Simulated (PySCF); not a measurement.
# Single-point calculation of CH₄AlS (charge +1)

The run: single-point calculation of CH₄AlS, charge +1. Method and program: TPSSh/def2-TZVP, RKS (PySCF 2.14.0).

The geometry is that of the parent species in another charge or spin state. The geometry comes from this level: PBE0-D4/def2-TZVP.

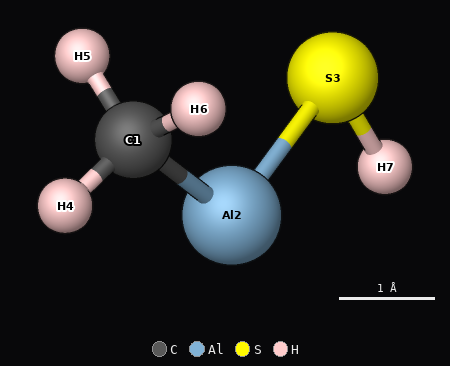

The structure (ball-and-stick view, seen at a tilt; atoms are numbered from 1 in the order of the input). Sticks mark near contacts.

**The input (job.py)**
```python
from pyscf import gto, dft

mol = gto.M(
    atom='input.xyz',
    charge=1,
    verbose=3,
    max_memory=1860,
    basis='def2-tzvp',
)

calc0 = dft.RKS(mol)
calc0.xc = 'tpssh'
calc0.conv_tol = 1e-08
calc0.grids.level = 4
calc0.kernel()

e_final = calc0.e_tot
print('E = %.10f Eh' % e_final)
```

**File input.xyz**
```
7

C     -1.011400     0.583000    -0.368800
Al     0.014000    -0.910400     0.391000
S      2.199200    -0.612300     0.442400
H     -2.033800     0.306500    -0.631500
H     -0.508000     0.962400    -1.263500
H     -1.056800     1.397900     0.361400
H      2.458000    -1.795100     1.023300
```

Command:
```bash
OMP_NUM_THREADS=1 python job.py
```

**Output**
```
converged SCF energy = -680.939278819482
E = -680.9392788195 Eh
```

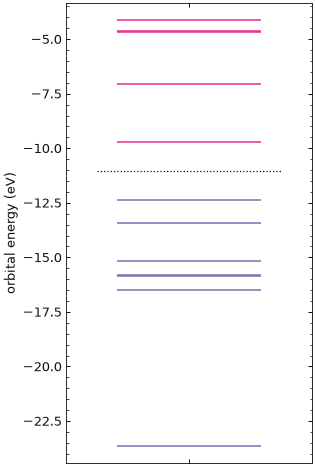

Orbital energies near the frontier; the dotted line parts filled from empty levels, and levels within 0.02 eV of each other stand side by side. Highest filled −12.38 eV, lowest empty −9.73 eV, 2.65 eV apart.

**Results in brief**

| quantity | value |
| --- | --- |
| outcome | converged |
| total energy | −680.939279 hartree |
| basis functions | 129 |
| HOMO | −12.38 eV |
| LUMO | −9.73 eV |
| hardware | 1 thread of Arm Neoverse V1, 24 GiB of memory available, shared host |
| wall time | 40 s |
| peak memory | 0.78 GiB |

The record of the run, not the program, notes: dipole of an ion depends on the origin.
